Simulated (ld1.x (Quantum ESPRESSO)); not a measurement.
# Strontium: generating and testing a PAW potential

Task: generate the file, and judge it by its errors in other configurations, its logarithmic derivatives, its ghosts and its cutoff.

Method: ld1.x (Quantum ESPRESSO) 7.5, LDA (PW92), scalar-relativistic.

## Step 1: The design

The settings as typed:

| Property | Result |
| --- | --- |
| element | strontium (Sr, Z = 38) |
| type | PAW |
| frozen core | [Ar] 3d10 |
| valence charge | 10 |
| reference configuration | 4s2 4p6 4d0 5s2 5p0 |
| partial waves | 4s (bound): rcut 1.90, rcutus 2.15 bohr; 5s (bound): rcut 1.90, rcutus 2.15 bohr; 4p (bound): rcut 2.35, rcutus 2.55 bohr; 5p (bound, empty): rcut 2.35, rcutus 2.55 bohr; 4d (bound, empty): rcut 2.65, rcutus 4.32 bohr; 4d channel at 1.4 Ry: rcut 2.65, rcutus 4.32 bohr; 4f channel at 0.4 Ry: rcut 2.85, rcutus 3.50 bohr |
| local potential | all-electron potential smoothed inside 2.75 bohr (lloc = -1) |
| core correction | not asked for |
| augmentation charge | GAUSS, radius 1.45 bohr |

The nodes and maxima of the atom's own shells, from an earlier all-electron run, set the scale for the radii.

All-electron outer shells of the reference configuration (LDA (PW92), scalar-relativistic, ld1.x):

| shell | level (eV) | outermost node (bohr) | outermost maximum (bohr) |
| --- | --- | --- | --- |
| 3p | -255.74 | 0.19 | 0.43 |
| 3d | -128.23 | – | 0.38 |
| 4s | -40.92 | 0.59 | 1.19 |
| 4p | -22.86 | 0.61 | 1.32 |
| 5s | -3.64 | 1.65 | 3.62 |
| 4d | -1.40 | 0.65 | 2.14 |
| 5p | -1.32 | 1.96 | 4.89 |

## Step 2: Generation

Sr.in

```
 &input
   title='Sr', zed=38., rel=1, dft='PW', iswitch=3,
   config='[Kr] 4d0 4f-2 5s2 5p0',
   nld=4, rlderiv=4.70, eminld=-5.0, emaxld=5.0, deld=0.02
 /
 &inputp
   pseudotype=3, lpaw=.true., tm=.true., lloc=-1, rcloc=2.75,
   nlcc=.false.,
   which_augfun='GAUSS', rmatch_augfun=1.45,
   file_pseudopw='Sr.UPF', file_wfcaegen='ae.wfc', file_wfcncgen='nc.wfc', file_beta='beta', file_chi='chi', file_wfcusgen='us.wfc'
 /
7
4S  1  0   2.00   0.00  1.90  2.15  0.0
5S  2  0   2.00   0.00  1.90  2.15  0.0
4P  2  1   6.00   0.00  2.35  2.55  0.0
5P  3  1   0.00   0.00  2.35  2.55  0.0
4D  3  2   0.00   0.00  2.65  4.32  0.0
4D  3  2   0.00   1.40  2.65  4.32  0.0
4F  4  3  -2.00   0.40  2.85  3.50  0.0
 &test
   configts(1)='4s2 4p6 4d0 5s2 5p0'
 /
```

Command:

```sh
$ ld1.x < Sr.in > Sr.out
```

What the program wrote to Sr.out (without the banner and most projector matrices):

```text
     Program LD1 v.7.5

     !!!!!!!!!!!!!!!!!!! WARNING !!!!!!!!!!!!!!!!!!!!!!!
     Message from routine ld1_readin:
     US requires at least two energies per channel 4F
     !!!!!!!!!!!!!!!!!!!!!!!!!!!!!!!!!!!!!!!!!!!!!!!!!!!
     --------------------------- All-electron run ----------------------------

     Sr
     scalar relativistic calculation

     atomic number is 38.00
     dft =PW   lsd =0 sic =0 latt =0  beta=0.20 tr2=1.0E-14
     Exchange-correlation= PW
                           (   1   4   0   0   0   0   0)
     mesh =1221 r(mesh) = 100.72700 a.u. xmin = -7.00 dx = 0.01250
     1 Ry =  13.60569312 eV, c = 137.03599908

     n l     nl                  e(Ry)          e(Ha)          e(eV)
     1 0     1S 1( 2.00)     -1169.5765      -584.7883    -15912.8992
     2 0     2S 1( 2.00)      -158.4002       -79.2001     -2155.1447
     2 1     2P 1( 6.00)      -140.8695       -70.4348     -1916.6272
     3 0     3S 1( 2.00)       -24.4530       -12.2265      -332.7003
     3 1     3P 1( 6.00)       -18.7968        -9.3984      -255.7433
     4 0     4S 1( 2.00)        -3.0075        -1.5037       -40.9187
     4 1     4P 1( 6.00)        -1.6802        -0.8401       -22.8599
     3 2     3D 1(10.00)        -9.4247        -4.7123      -128.2291
     4 2     4D 1( 0.00)        -0.1031        -0.0515        -1.4024
     5 0     5S 1( 2.00)        -0.2676        -0.1338        -3.6414
     5 1     5P 1( 0.00)        -0.0969        -0.0485        -1.3187

     final scf error:  8.6E-15 reached in  28 iterations

     Etot =   -6351.631589 Ry,   -3175.815794 Ha,  -86418.350225 eV

     Ekin =    6511.422183 Ry,    3255.711092 Ha,   88592.412022 eV
     Encl =  -15304.384444 Ry,   -7652.192222 Ha, -208226.758175 eV
     Eh   =    2643.721600 Ry,    1321.860800 Ha,   35969.664799 eV
     Exc  =    -202.390929 Ry,    -101.195464 Ha,   -2753.668870 eV

     normalization and overlap integrals

     s(1S/1S) =  1.000000  <r> =   0.0392  <r2> =    0.0021  r(max) =   0.0257
     s(2S/2S) =  1.000000  <r> =   0.1727  <r2> =    0.0352  r(max) =   0.1459
     s(2P/2P) =  1.000000  <r> =   0.1505  <r2> =    0.0277  r(max) =   0.1165
     s(3S/3S) =  1.000000  <r> =   0.4931  <r2> =    0.2792  r(max) =   0.4382
     s(3P/3P) =  1.000000  <r> =   0.4992  <r2> =    0.2911  r(max) =   0.4328
     s(4S/4S) =  1.000000  <r> =   1.3556  <r2> =    2.0922  r(max) =   1.1911
     s(4P/4P) =  1.000000  <r> =   1.5692  <r2> =    2.8451  r(max) =   1.3164
     s(3D/3D) =  1.000000  <r> =   0.4986  <r2> =    0.3033  r(max) =   0.3772
     s(4D/4D) =  1.000000  <r> =   3.4575  <r2> =   15.4707  r(max) =   2.1434
     s(5S/5S) =  1.000000  <r> =   4.2726  <r2> =   20.8326  r(max) =   3.6234
     s(5P/5P) =  1.000000  <r> =   5.8441  <r2> =   39.3251  r(max) =   4.8911

     ------------------------ End of All-electron run ------------------------

     --------------------- Generating PAW atomic setup --------------------

      Generating local potential from pseudized AE potential:
      Matching radius rcloc =   2.7500

      Local pseudo, rcloc= 2.752 Estimated cut-off energy=     3.23 Ry

      Computing core charge for PAW:

       r > 0.88 : true rho core
       r < 0.88 : rho core = a sin(br)/r    a=  15.88  b=   3.06

      Integrated core pseudo-charge :   5.86
      Wfc-us  4S rcutus= 2.143  Estimated cut-off energy=    11.79 Ry
      Wfc-us  5S rcutus= 2.143  Estimated cut-off energy=    23.79 Ry
      Wfc-us  4P rcutus= 2.553  Estimated cut-off energy=    13.02 Ry
      Wfc-us  5P rcutus= 2.553  Estimated cut-off energy=    24.30 Ry
      Wfc-us  4D rcutus= 4.316  Estimated cut-off energy=     6.18 Ry
      Wfc-us  4D rcutus= 4.316  Estimated cut-off energy=     6.99 Ry
      Wfc-us  4F rcutus= 3.534  Estimated cut-off energy=    11.53 Ry

     Required augmentation: GAUSS   radius:    1.450000
     Message from routine us2paw:
     GAUSS augmentation functions are ususally harder than BESSEL; use BESSEL instead unless you have discontinuity in local potential

     Estimated PAW energy = -252.649611 Ryd

     The PAW screened D coefficients
     0.49150     0.47755     0.00000     0.00000     0.00000     0.00000
     0.00000
     0.47755     0.13174     0.00000     0.00000     0.00000     0.00000
     0.00000
     0.00000     0.00000    -1.07713    -0.10381     0.00000     0.00000
     0.00000
     0.00000     0.00000    -0.10381    -0.17182     0.00000     0.00000
     0.00000
     0.00000     0.00000     0.00000     0.00000    -0.12311     0.04482
     0.00000
     0.00000     0.00000     0.00000     0.00000     0.04482     0.20652
     0.00000
     0.00000     0.00000     0.00000     0.00000     0.00000     0.00000
    -0.00736

     The PAW descreened D coefficients (US)
    -1.11725    -0.60379     0.00000     0.00000     0.00000     0.00000
     0.00000
    -0.60379    -0.43631     0.00000     0.00000     0.00000     0.00000
     0.00000
     0.00000     0.00000     0.69369    -0.60592     0.00000     0.00000
     0.00000
     0.00000     0.00000    -0.60592    -0.68335     0.00000     0.00000
     0.00000
     0.00000     0.00000     0.00000     0.00000     2.51769     1.77172
     0.00000
     0.00000     0.00000     0.00000     0.00000     1.77172     0.54321
     0.00000
     0.00000     0.00000     0.00000     0.00000     0.00000     0.00000
     0.02282

     ------------------- End of pseudopotential generation -------------------

     [... the all-electron block is printed once more ...]


     Computing logarithmic derivative in   4.68180
     Computing logarithmic derivative in   4.68180
     Computing the partial wave expansion
     R is outside the sphere for l=    0 j= 0.00
     R is outside the sphere for l=    0 j= 0.00
     R is outside the sphere for l=    1 j= 0.00
     R is outside the sphere for l=    1 j= 0.00
     R is outside the sphere for l=    2 j= 0.00
     R is outside the sphere for l=    2 j= 0.00
     R is outside the sphere for l=    3 j= 0.00

     ---------------------- Testing the pseudopotential ----------------------

     Sr
     scalar relativistic calculation

     atomic number is 38.00   valence charge is 10.00
     dft = SLA  PW   NOGX NOGC   lsd =0 sic =0 latt =0  beta=0.20 tr2=1.0E-14
     mesh =1221 r(mesh) = 100.72700 xmin = -7.00 dx = 0.01250

     n l     nl             e AE (Ry)        e PS (Ry)    De AE-PS (Ry)
     1 0     4S   1( 2.00)       -3.00747       -3.00743       -0.00004
     2 1     4P   1( 6.00)       -1.68017       -1.68014       -0.00003
     3 2     4D   1( 0.00)       -0.10307       -0.10306       -0.00001
     2 0     5S   1( 2.00)       -0.26764       -0.26763       -0.00001
     3 1     5P   1( 0.00)       -0.09692       -0.09692       -0.00000

     eps = 6.2E-15  iter =  4

     Etot =   -6351.631589 Ry,   -3175.815794 Ha,  -86418.350225 eV
     Etotps =  -252.649610 Ry,    -126.324805 Ha,   -3437.473058 eV

     Ekin =      94.896312 Ry,      47.448156 Ha,    1291.130099 eV
     Encl =    -192.720886 Ry,     -96.360443 Ha,   -2622.101237 eV
     Ehrt =      47.565981 Ry,      23.782990 Ha,     647.168135 eV
     Ecxc =    -202.391016 Ry,    -101.195508 Ha,   -2753.670055 eV

     ---------------------- End of pseudopotential test ----------------------
```

Wall time 2.5 s (1 thread of Neoverse-V1, shared host). This counts the later configuration tests of the new file too.

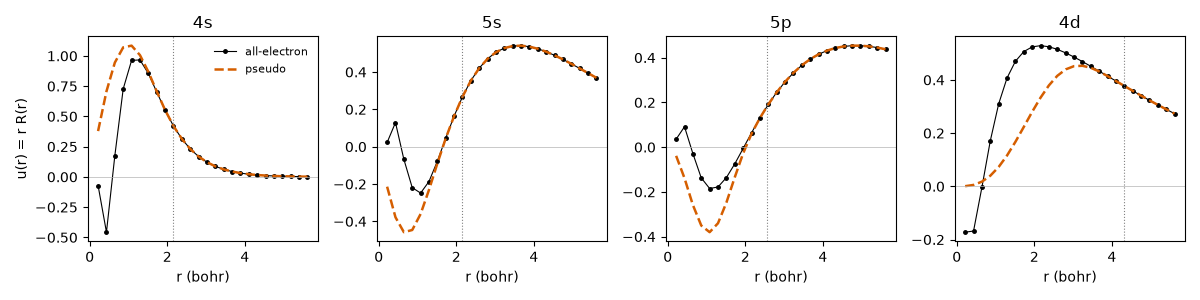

Bound waves of the atom and their pseudo partners (4s, 5s, 5p, 4d), with the matching radii dotted. The curves join 26 sampled radii, too few to resolve the innermost nodes.

[end of part 1 of 2]
